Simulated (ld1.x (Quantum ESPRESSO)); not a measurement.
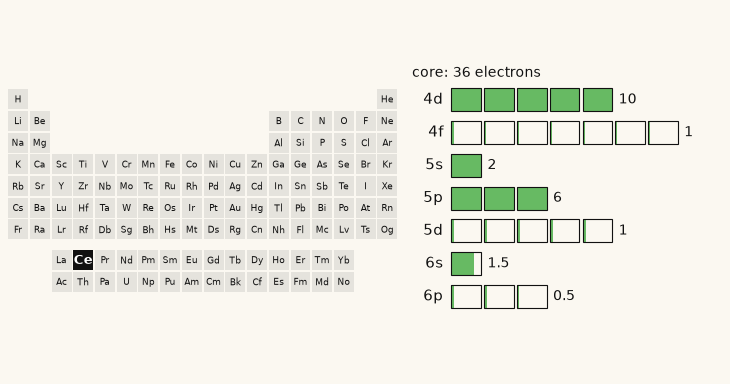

Left, the place of cerium in the periodic table; right, the valence shells of the reference configuration: a box for each of the 2l + 1 orbitals, shaded by the share of the shell that is filled, with the electron count at the right.

## Pseudopotential generation, with input and output: Ce

Cerium (Ce, Z = 58), core [Kr], reference valence 4d10 4f1 5s2 5p6 5d1 6s1.5 6p0.5, valence charge 22. Computed at this level: PAW potential, PBE, scalar-relativistic, made with ld1.x (Quantum ESPRESSO) 7.5.

The input:
```
 &input
   title='Ce', zed=58., rel=1, dft='PBE', iswitch=3,
   config='[Xe] 4f1 5d1 6s1.5 6p0.5',
   nld=4, rlderiv=3.70, eminld=-10.0, emaxld=5.0, deld=0.04
 /
 &inputp
   pseudotype=3, lpaw=.true., tm=.true., lloc=-1, rcloc=3.10,
   nlcc=.false.,
   which_augfun='PSQ', rmatch_augfun_nc=.true.,
   file_pseudopw='Ce.UPF', file_wfcaegen='ae.wfc', file_wfcncgen='nc.wfc', file_beta='beta', file_chi='chi', file_wfcusgen='us.wfc'
 /
8
5S  1  0   2.00   0.00  1.95  2.00  0.0
6S  2  0   1.50   0.00  1.95  2.00  0.0
5P  2  1   6.00   0.00  3.10  3.40  0.0
6P  3  1   0.50   0.00  3.10  3.40  0.0
4D  3  2  10.00   0.00  1.00  1.20  0.0
5D  4  2   1.00   0.00  1.00  1.20  0.0
4F  4  3   1.00   0.00  1.50  1.80  0.0
4F  4  3   0.00   0.50  1.50  1.80  0.0
 &test
   configts(1)='4d10 4f1 5s2 5p6 5d1 6s1.5 6p0.5'
 /
```

Input of the test run:
```
 &input
   title='Ce', zed=58., rel=1, dft='PBE', iswitch=2,
   config='[Xe] 4f1 5d1 6s1.5 6p0.5'
 /
 &test
   file_pseudo='Ce.UPF', nconf=8,
   configts(1)='4d10 4f1 5s2 5p6 5d1 6s1.5 6p0.5',
   configts(2)='4d10 4f1 5s2 5p6 5d1 6s2 6p0',
   configts(3)='4d10 4f1 5s2 5p6 5d1 6s1 6p0',
   configts(4)='4d10 4f1 5s2 5p6 5d1 6s0 6p0',
   configts(5)='4d10 4f0 5s2 5p6 5d2 6s1 6p0',
   configts(6)='4d10 4f1 5s2 5p6 5d1 6s0 6p1',
   configts(7)='4d10 4f0 5s2 5p6 5d1 6s2 6p0',
   configts(8)='4d10 4f1 5s2 5p6 5d2 6s1 6p0'
 /
```

Hardware: 1 CPU thread, shared host.

Launched with:
```bash
ld1.x < Ce.in > Ce.out
```

Output:
```
     Program LD1 v.7.5
     --------------------------- All-electron run ----------------------------

     Ce
     scalar relativistic calculation

     atomic number is 58.00
     dft =PBE   lsd =0 sic =0 latt =0  beta=0.20 tr2=1.0E-14
     Exchange-correlation= PBE
                           (   1   4   3   4   0   0   0)
     mesh =1255 r(mesh) = 100.94310 a.u. xmin = -7.00 dx = 0.01250
     1 Ry =  13.60569312 eV, c = 137.03599908

     n l     nl                  e(Ry)          e(Ha)          e(eV)
     1 0     1S 1( 2.00)     -2959.9252     -1479.9626    -40271.8335
     2 0     2S 1( 2.00)      -473.9612      -236.9806     -6448.5707
     2 1     2P 1( 6.00)      -424.4671      -212.2335     -5775.1689
     3 0     3S 1( 2.00)      -102.0938       -51.0469     -1389.0563
     3 1     3P 1( 6.00)       -86.3552       -43.1776     -1174.9224
     4 0     4S 1( 2.00)       -20.6923       -10.3462      -281.5334
     4 1     4P 1( 6.00)       -15.5553        -7.7777      -211.6408
     3 2     3D 1(10.00)       -64.0065       -32.0033      -870.8529
     5 0     5S 1( 2.00)        -3.0259        -1.5130       -41.1696
     5 1     5P 1( 6.00)        -1.7491        -0.8745       -23.7972
     4 2     4D 1(10.00)        -8.1631        -4.0816      -111.0650
     4 3     4F 1( 1.00)        -0.4378        -0.2189        -5.9569
     5 2     5D 1( 1.00)        -0.2587        -0.1294        -3.5201
     6 0     6S 1( 1.50)        -0.2991        -0.1496        -4.0696
     6 1     6P 1( 0.50)        -0.1190        -0.0595        -1.6187

     final scf error:  6.1E-15 reached in  34 iterations

     Etot =  -17720.831172 Ry,   -8860.415586 Ha, -241104.190816 eV

     Ekin =   18783.310270 Ry,    9391.655135 Ha,  255559.955363 eV
     Encl =  -42923.611663 Ry,  -21461.805831 Ha, -584005.488012 eV
     Eh   =    6837.827355 Ry,    3418.913677 Ha,   93033.380620 eV
     Exc  =    -418.357134 Ry,    -209.178567 Ha,   -5692.038786 eV

     normalization and overlap integrals

     s(1S/1S) =  1.000000  <r> =   0.0246  <r2> =    0.0008  r(max) =   0.0158
     s(2S/2S) =  1.000000  <r> =   0.1052  <r2> =    0.0131  r(max) =   0.0887
     s(2P/2P) =  1.000000  <r> =   0.0924  <r2> =    0.0104  r(max) =   0.0717
     s(3S/3S) =  1.000000  <r> =   0.2786  <r2> =    0.0887  r(max) =   0.2534
     s(3P/3P) =  1.000000  <r> =   0.2767  <r2> =    0.0887  r(max) =   0.2502
     s(4S/4S) =  1.000000  <r> =   0.6373  <r2> =    0.4581  r(max) =   0.5928
     s(4P/4P) =  1.000000  <r> =   0.6748  <r2> =    0.5175  r(max) =   0.6154
     s(3D/3D) =  1.000000  <r> =   0.2536  <r2> =    0.0758  r(max) =   0.2049
     s(5S/5S) =  1.000000  <r> =   1.5172  <r2> =    2.5850  r(max) =   1.3697
     s(5P/5P) =  1.000000  <r> =   1.7578  <r2> =    3.5006  r(max) =   1.5520
     s(4D/4D) =  1.000000  <r> =   0.7442  <r2> =    0.6422  r(max) =   0.6551
     s(4F/4F) =  1.000000  <r> =   1.1029  <r2> =    1.6165  r(max) =   0.7061
     s(5D/5D) =  1.000000  <r> =   2.9014  <r2> =   10.1525  r(max) =   2.1480
     s(6S/6S) =  1.000000  <r> =   4.3102  <r2> =   21.0206  r(max) =   3.7231
     s(6P/6P) =  1.000000  <r> =   5.8279  <r2> =   38.8866  r(max) =   4.8407

     ------------------------ End of All-electron run ------------------------

     --------------------- Generating PAW atomic setup --------------------

      Generating local potential from pseudized AE potential:
      Matching radius rcloc =   3.1000

      Local pseudo, rcloc= 3.125 Estimated cut-off energy=     2.52 Ry

      Computing core charge for PAW:

       r > 0.46 : true rho core
       r < 0.46 : rho core = a sin(br)/r    a=  59.53  b=   4.97

      Integrated core pseudo-charge :  13.15
      Wfc-us  5S rcutus= 1.993  Estimated cut-off energy=    13.15 Ry
      Wfc-us  6S rcutus= 1.993  Estimated cut-off energy=    23.59 Ry
      Wfc-us  5P rcutus= 3.369  Estimated cut-off energy=     7.81 Ry
      Wfc-us  6P rcutus= 3.369  Estimated cut-off energy=    14.64 Ry
      Wfc-us  4D rcutus= 1.209  Estimated cut-off energy=    83.54 Ry
      Wfc-us  5D rcutus= 1.209  Estimated cut-off energy=   146.91 Ry
      Wfc-us  4F rcutus= 1.803  Estimated cut-off energy=    49.03 Ry
      Wfc-us  4F rcutus= 1.803  Estimated cut-off energy=    78.41 Ry

     Required augmentation: PSQ   radius:    3.400000

     Q pseudized with Bessel functions
     Expected ecutrho=     561.6625 due to l1=  2   l2=  3

     Estimated PAW energy = -788.662990 Ryd

     The PAW screened D coefficients
     1.96875     0.64562     0.00000     0.00000     0.00000     0.00000
     0.00000     0.00000
     0.64562     0.19727     0.00000     0.00000     0.00000     0.00000
     0.00000     0.00000
     0.00000     0.00000    -1.13681     0.32738     0.00000     0.00000
     0.00000     0.00000
     0.00000     0.00000     0.32738     0.04659     0.00000     0.00000
     0.00000     0.00000
     0.00000     0.00000     0.00000     0.00000   -15.01719    -4.81510
     0.00000     0.00000
     0.00000     0.00000     0.00000     0.00000    -4.81510    -5.42138
     0.00000     0.00000
     0.00000     0.00000     0.00000     0.00000     0.00000     0.00000
    -2.41314    -1.63051
     0.00000     0.00000     0.00000     0.00000     0.00000     0.00000
    -1.63051    -1.86995

     The PAW descreened D coefficients (US)
    -1.87766    -0.77823     0.00000     0.00000     0.00000     0.00000
     0.00000     0.00000
    -0.77823    -0.16501     0.00000     0.00000     0.00000     0.00000
     0.00000     0.00000
     0.00000     0.00000     2.09387    -0.97499     0.00000     0.00000
     0.00000     0.00000
     0.00000     0.00000    -0.97499    -3.26634     0.00000     0.00000
     0.00000     0.00000
     0.00000     0.00000     0.00000     0.00000   -11.80254    -4.76939
     0.00000     0.00000
     0.00000     0.00000     0.00000     0.00000    -4.76939    -6.21777
     0.00000     0.00000
     0.00000     0.00000     0.00000     0.00000     0.00000     0.00000
     1.21655     0.79106
     0.00000     0.00000     0.00000     0.00000     0.00000     0.00000
     0.79106    -0.61765

     ------------------- End of pseudopotential generation -------------------

     --------------------------- All-electron run ----------------------------

     Ce
     scalar relativistic calculation

     atomic number is 58.00
     dft = SLA  PW   PBX  PBC   lsd =0 sic =0 latt =0  beta=0.20 tr2=1.0E-14
     Exchange-correlation=  SLA  PW   PBX  PBC
                           (   1   4   3   4   0   0   0)
     mesh =1255 r(mesh) = 100.94310 a.u. xmin = -7.00 dx = 0.01250
     1 Ry =  13.60569312 eV, c = 137.03599908

     n l     nl                  e(Ry)          e(Ha)          e(eV)
     1 0     1S 1( 2.00)     -2959.9252     -1479.9626    -40271.8335
     2 0     2S 1( 2.00)      -473.9612      -236.9806     -6448.5707
     2 1     2P 1( 6.00)      -424.4671      -212.2335     -5775.1689
     3 0     3S 1( 2.00)      -102.0938       -51.0469     -1389.0563
     3 1     3P 1( 6.00)       -86.3552       -43.1776     -1174.9224
     4 0     4S 1( 2.00)       -20.6923       -10.3462      -281.5334
     4 1     4P 1( 6.00)       -15.5553        -7.7777      -211.6408
     3 2     3D 1(10.00)       -64.0065       -32.0033      -870.8529
     5 0     5S 1( 2.00)        -3.0259        -1.5130       -41.1696
     5 1     5P 1( 6.00)        -1.7491        -0.8745       -23.7972
     4 2     4D 1(10.00)        -8.1631        -4.0816      -111.0650
     4 3     4F 1( 1.00)        -0.4378        -0.2189        -5.9569
     5 2     5D 1( 1.00)        -0.2587        -0.1294        -3.5201
     6 0     6S 1( 1.50)        -0.2991        -0.1496        -4.0696
     6 1     6P 1( 0.50)        -0.1190        -0.0595        -1.6187

     final scf error:  6.1E-15 reached in  34 iterations

     Etot =  -17720.831172 Ry,   -8860.415586 Ha, -241104.190816 eV

     Ekin =   18783.310270 Ry,    9391.655135 Ha,  255559.955363 eV
     Encl =  -42923.611663 Ry,  -21461.805831 Ha, -584005.488012 eV
     Eh   =    6837.827355 Ry,    3418.913677 Ha,   93033.380620 eV
     Exc  =    -418.357134 Ry,    -209.178567 Ha,   -5692.038786 eV

     normalization and overlap integrals

     s(1S/1S) =  1.000000  <r> =   0.0246  <r2> =    0.0008  r(max) =   0.0158
     s(2S/2S) =  1.000000  <r> =   0.1052  <r2> =    0.0131  r(max) =   0.0887
     s(2P/2P) =  1.000000  <r> =   0.0924  <r2> =    0.0104  r(max) =   0.0717
     s(3S/3S) =  1.000000  <r> =   0.2786  <r2> =    0.0887  r(max) =   0.2534
     s(3P/3P) =  1.000000  <r> =   0.2767  <r2> =    0.0887  r(max) =   0.2502
     s(4S/4S) =  1.000000  <r> =   0.6373  <r2> =    0.4581  r(max) =   0.5928
     s(4P/4P) =  1.000000  <r> =   0.6748  <r2> =    0.5175  r(max) =   0.6154
     s(3D/3D) =  1.000000  <r> =   0.2536  <r2> =    0.0758  r(max) =   0.2049
     s(5S/5S) =  1.000000  <r> =   1.5172  <r2> =    2.5850  r(max) =   1.3697
     s(5P/5P) =  1.000000  <r> =   1.7578  <r2> =    3.5006  r(max) =   1.5520
     s(4D/4D) =  1.000000  <r> =   0.7442  <r2> =    0.6422  r(max) =   0.6551
     s(4F/4F) =  1.000000  <r> =   1.1029  <r2> =    1.6165  r(max) =   0.7061
     s(5D/5D) =  1.000000  <r> =   2.9014  <r2> =   10.1525  r(max) =   2.1480
     s(6S/6S) =  1.000000  <r> =   4.3102  <r2> =   21.0206  r(max) =   3.7231
     s(6P/6P) =  1.000000  <r> =   5.8279  <r2> =   38.8866  r(max) =   4.8407

     ------------------------ End of All-electron run ------------------------

     Computing logarithmic derivative in   3.69998

       Warning: n=3, l=2 expected 0 nodes, found 1
       Setting wfc to zero for this iteration
       (This warning will only be printed once per wavefunction)

     Computing logarithmic derivative in   3.69998
     Computing the partial wave expansion
     R is outside the sphere for l=    0 j= 0.00
     R is outside the sphere for l=    0 j= 0.00
     R is outside the sphere for l=    1 j= 0.00
     R is outside the sphere for l=    1 j= 0.00
     R is outside the sphere for l=    2 j= 0.00
     R is outside the sphere for l=    2 j= 0.00
     R is outside the sphere for l=    3 j= 0.00
     R is outside the sphere for l=    3 j= 0.00

     ---------------------- Testing the pseudopotential ----------------------

     Ce
     scalar relativistic calculation

     atomic number is 58.00   valence charge is 22.00
     dft = SLA  PW   PBX  PBC   lsd =0 sic =0 latt =0  beta=0.20 tr2=1.0E-14
     mesh =1255 r(mesh) = 100.94310 xmin = -7.00 dx = 0.01250

     n l     nl             e AE (Ry)        e PS (Ry)    De AE-PS (Ry)
     3 2     4D   1(10.00)       -8.16313       -8.16303       -0.00009
     4 3     4F   1( 1.00)       -0.43783       -0.43776       -0.00007
     1 0     5S   1( 2.00)       -3.02591       -3.02587       -0.00004
     2 1     5P   1( 6.00)       -1.74906       -1.74903       -0.00003
     4 2     5D   1( 1.00)       -0.25872       -0.25871       -0.00001
     2 0     6S   1( 1.50)       -0.29911       -0.29910       -0.00000
     3 1     6P   1( 0.50)       -0.11897       -0.11897       -0.00000

     eps = 5.2E-15  iter = 16

     Etot =  -17720.831172 Ry,   -8860.415586 Ha, -241104.190816 eV
     Etotps =  -788.662989 Ry,    -394.331495 Ha,  -10730.306609 eV

     Ekin =     646.656645 Ry,     323.328323 Ha,    8798.211869 eV
     Encl =   -1344.988525 Ry,    -672.494262 Ha,  -18299.501120 eV
     Ehrt =     328.026245 Ry,     164.013123 Ha,    4463.024427 eV
     Ecxc =    -418.357355 Ry,    -209.178677 Ha,   -5692.041785 eV

     ---------------------- End of pseudopotential test ----------------------
```

Output of the test run (extracts):
```
     ---------------------- Testing the pseudopotential ----------------------

     Ce
     scalar relativistic calculation

     atomic number is 58.00   valence charge is 22.00
     dft =SLA  PW   PBX  PBC   lsd =0 sic =0 latt =0  beta=0.20 tr2=1.0E-14
     mesh =1255 r(mesh) = 100.94310 xmin = -7.00 dx = 0.01250

     n l     nl             e AE (Ry)        e PS (Ry)    De AE-PS (Ry)
     3 2     4D   1(10.00)       -8.16313       -8.16303       -0.00009
     4 3     4F   1( 1.00)       -0.43783       -0.43776       -0.00007
     1 0     5S   1( 2.00)       -3.02591       -3.02587       -0.00004
     2 1     5P   1( 6.00)       -1.74906       -1.74903       -0.00003
     4 2     5D   1( 1.00)       -0.25872       -0.25871       -0.00001
     2 0     6S   1( 1.50)       -0.29911       -0.29910       -0.00000
     3 1     6P   1( 0.50)       -0.11897       -0.11897       -0.00000

     eps = 7.1E-15  iter = 16

     Etot =  -17720.831172 Ry,   -8860.415586 Ha, -241104.190816 eV
     Etotps =  -788.662985 Ry,    -394.331492 Ha,  -10730.306545 eV

     Ekin =     646.656650 Ry,     323.328325 Ha,    8798.211941 eV
     Encl =   -1344.988525 Ry,    -672.494262 Ha,  -18299.501120 eV
     Ehrt =     328.026244 Ry,     164.013122 Ha,    4463.024419 eV
     Ecxc =    -418.357355 Ry,    -209.178677 Ha,   -5692.041785 eV

     ---------------------- End of pseudopotential test ----------------------
```

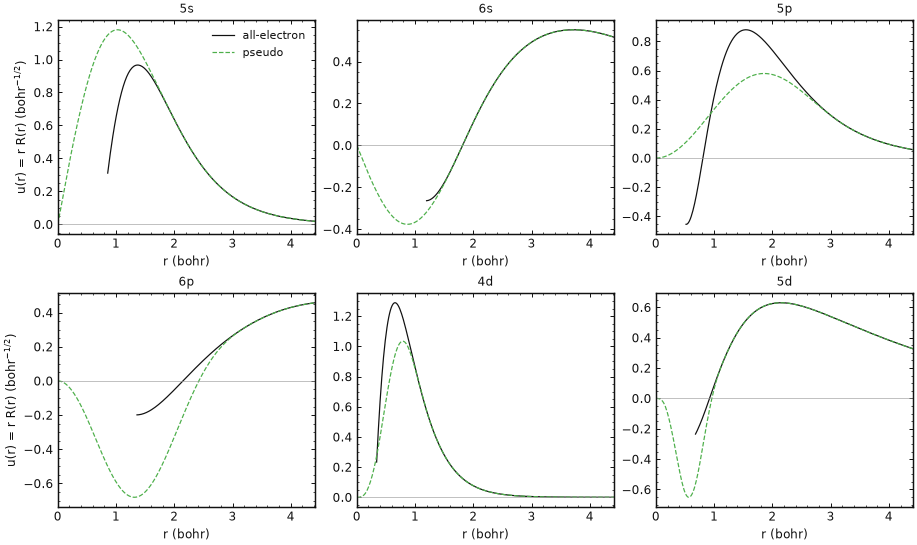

All-electron valence functions (solid) with their pseudo partners (dashed). The innermost oscillations of some all-electron curves aren't drawn. Reference configuration 4d10 4f1 5s2 5p6 5d1 6s1.5 6p0.5.

- Matching radii: 5s at 2.00 bohr; 6s at 2.00 bohr; 5p at 3.40 bohr; 6p at 3.40 bohr; 4d at 1.20 bohr; 5d at 1.20 bohr. The curves merge smoothly, so the plot gives these only roughly.
- Nodes of the pseudo-waves: 5s has no node; 6s has a node at about 1.8 bohr; 5p has no node; 6p has a node at about 2.4 bohr; 4d has no node; 5d has a node at about 1.0 bohr. A node in 6s, 6p and 5d is allowed, since a lower shell of the same l is also in the valence. The potential isn't sound: its overlap operator has a negative eigenvalue, -2.9. The p channel couldn't be tested for ghost states or cutoffs, since the overlap operator isn't positive definite there.

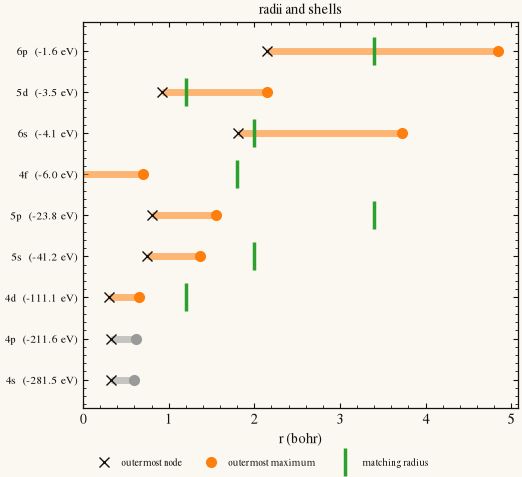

Outer shells of the all-electron reference atom: each bar runs from the outermost node (or the nucleus) to the outermost maximum of u(r); the tick is the radius chosen for the pseudo-wave. Shells without a tick have no pseudo-wave of their own. Levels, nodes and maxima are from ld1.x, scalar-relativistic.

- Radii against the shells: 4d: 1.20 bohr, outside the maximum; 5s: 2.00 bohr, outside the maximum; 5p: 3.40 bohr, outside the maximum; 4f: 1.80 bohr, outside the maximum; 6s: 2.00 bohr, between node and maximum; 5d: 1.20 bohr, between node and maximum; 6p: 3.40 bohr, between node and maximum.

Results in brief:

- outcome: generated, but the overlap operator is not positive, so unusable; ld1.x warns of wrong node counts
- configuration tests: test run stopped at test 1 of 7 (negative rho)
- lowest eigenvalue of the overlap operator S in a Bessel basis (separate test): -2.9 (p channel); it is negative, so in a basis up to 400 Ry S is not positive definite
- density cutoff estimated by the generator: 562 Ry
- range over which the phases arctan(r u′/u) at the test radius agree within 0.05 rad (a looser test near the poles than one of phase shifts): s: up to about 2.8 Ry; d: up to about 1.2 Ry; f: up to about 3.2 Ry; p: not judged
- wall time: 1.4 s

Notes:

The p channel couldn't be tested for ghost states or cutoffs, since the overlap operator isn't positive definite there. ld1.x warns that it found 1 node in place of 0 for 4d. It picks states by counting nodes, so it can end on another state than the one meant. In the reference test the levels of these shells still match within 0.00009 Ry.
